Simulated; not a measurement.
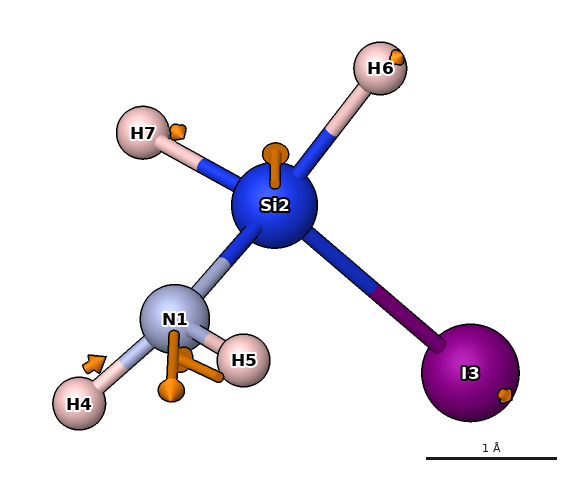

Arrows show the forces on the atoms, 0.7 Å of arrow for 1 eV/Å; forces under a tenth of the largest aren't drawn. Level of theory: RHF-CCSD(T) (frozen core)/def2-TZVPP.

On which atom is the force largest, and how large is it?

On N1: 1.53 eV/Å.

List the force components in the frame of the picture (x right, y up, z towards the viewer), in eV/Å.

| atom | Fx | Fy | Fz |
| --- | --- | --- | --- |
| N1 | −0.04 | −0.75 | 1.34 |
| Si2 | 0.01 | 0.48 | −0.78 |
| I3 | 0.13 | −0.08 | −0.10 |
| H4 | 0.24 | 0.15 | 0.09 |
| H5 | −0.56 | 0.26 | −0.83 |
| H6 | 0.10 | 0.06 | 0.14 |
| H7 | 0.11 | −0.12 | 0.15 |

Run time: the CCSD(T)/def2-TZVPP run behind this (7 atoms in its input) took 13 min of wall time on 2 threads (processor not recorded). The program was a development build.
